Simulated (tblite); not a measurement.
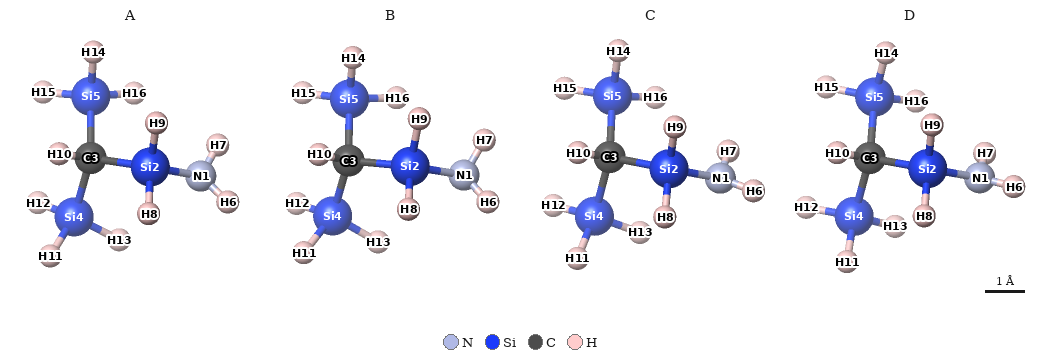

4 geometries from one relaxation of CH11NSi3, in shuffled order. Style: ball-and-stick. Shown at a tilt.

Theory: tblite 0.8.0, GFN2-xTB geometry optimisation, gas phase. 

Put them in the order of the run, from the start to the converged end.

Answer. B, A, C, D. They are steps 0, 27, 49, 102, at +42.9 kJ/mol, +6.65 kJ/mol, +1.93 kJ/mol relative to the last. The energy falls by 42.9 kJ/mol in 102 geometry steps. H7 moves most after the best rigid fit: 0.80 Å. By element the largest moves are H 0.80 Å, N 0.30 Å, Si 0.25 Å, C 0.07 Å. Near-neighbour distances that change, for instance: N1–Si2 1.781 → 1.722 Å, C3–Si4 1.852 → 1.901 Å, N1–H7 1.051 → 1.007 Å, N1–H6 1.042 → 1.007 Å. Bond angles that change, for instance: Si2–N1–H7 106.2° → 118.4°, Si2–N1–H6 106.7° → 118.6°, N1–Si2–H9 107.3° → 115.4°. Groups turn about N1–Si2 by about 50°, C3–Si4 by about 30°.

The GFN2-xTB geometry optimisation behind this (16 atoms in its input) needed 1.1 s of wall time on one thread of Arm Neoverse N1, with a peak memory of 0.18 GiB. The host was shared with other jobs, which can slow a run.
